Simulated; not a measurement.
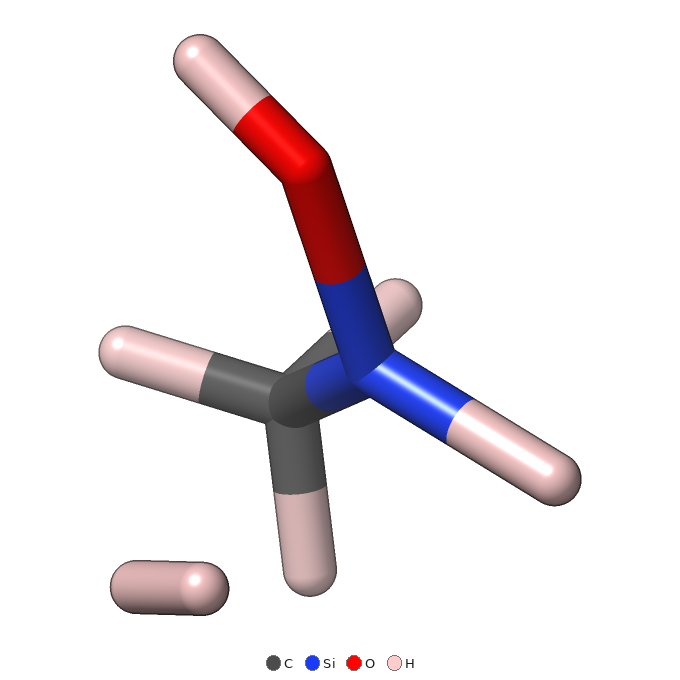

State: charge +1, singlet. The geometry was computed by an optimisation with PBE0-D4/def2-TZVP. No frequency run is at hand to confirm it as a minimum. Properties computed with RKS r2SCAN-D4/def2-TZVPP.

Q: Estimate the dispersion correction.

A: −3.1 kJ/mol.

Timing: the r2SCAN-D4/def2-TZVPP run behind this (10 atoms in its input) took 3.6 s of wall time on 2 threads of Arm Neoverse V2. The host was shared with other jobs. The program was a development build.
